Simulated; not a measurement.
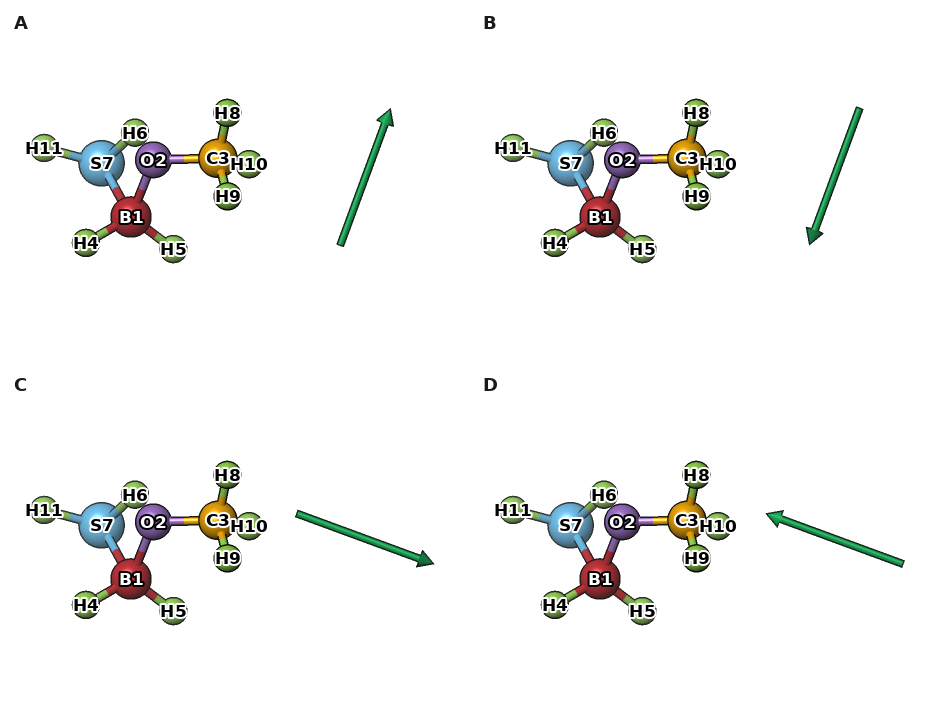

The same molecule four times, each with an arrow. Computed geometry: PBE0-D4/def2-TZVP saddle-point search. Method: RKS PBE0-D4/def2-TZVP.

> Which arrow points along the dipole moment, from the negative to the positive end?

A. The dipole moment is 1.63 D; it points from the side of H4 to the side of H8 (the outermost atoms at the two ends).

Time and hardware: the PBE0-D4/def2-TZVP vibrational analysis behind this (11 atoms in its input) took 1.9 min of wall time on 4 threads of Arm Neoverse V1. The host was shared with other jobs. The program was a development build.
